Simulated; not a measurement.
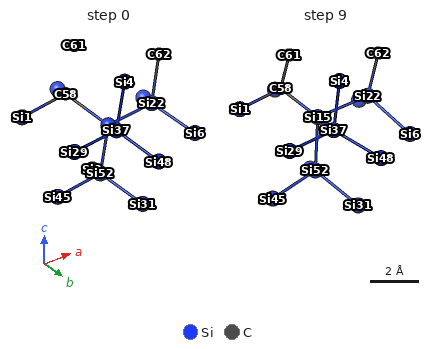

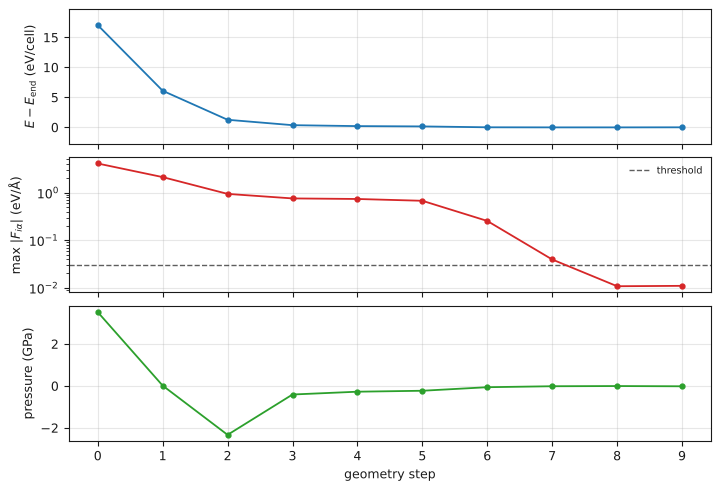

First and last geometry of a relaxation of a crystal of Si56C8 (a generated structure, set up in P1), with the history of the run. A ball-and-stick model of the atoms within 4.2 Å of the atom that moves most (axes of the cell of the calculation (origin shifted)), seen from a free direction.

All numbers below come from DFT, PBEsol, PAW, plane waves. Settings: plane-wave cutoff 420 eV; k-point mesh 1 × 1 × 1; mesh shifted by (0.5, 0.5, 0.5); no spin polarisation; cell relaxed at fixed shape; force threshold 0.03 eV/Å; at most 80 steps.

**Read the history and describe the run.**

It converged. After 9 geometry steps the energy has fallen by 17.053 eV per cell of the calculation. Largest force component: 4.1 eV/Å at the start, 0.011 eV/Å at the end. The pressure goes from 3.52 to −0.02 GPa. The largest move relative to the cell is that of a Si atom, 0.45 Å along [−1 −3 3]. By element the largest moves are Si 0.45 Å, C 0.43 Å. Cell: a = b = c 10.415 → 10.338 Å (−0.7 %). Volume −2.2 %. Near-neighbour distances that change, for instance: C–C 2.251 → 1.624 Å, Si–Si 3.645 → 3.088 Å, C–Si 2.265 → 1.975 Å, C–Si 2.256 → 1.988 Å. New near contacts form: C–C (2.25 → 1.62 Å). Bond angles that change, for instance: Si–Si–Si 108.3° → 96.6°, Si–Si–Si 110.3° → 120.7°, Si–Si–Si 108.0° → 97.7°. The space group stays P1 (No. 1). The run took 10 s on 1 × NVIDIA GB300 with 8 threads of Arm Neoverse-V2, peak memory 2 GiB.
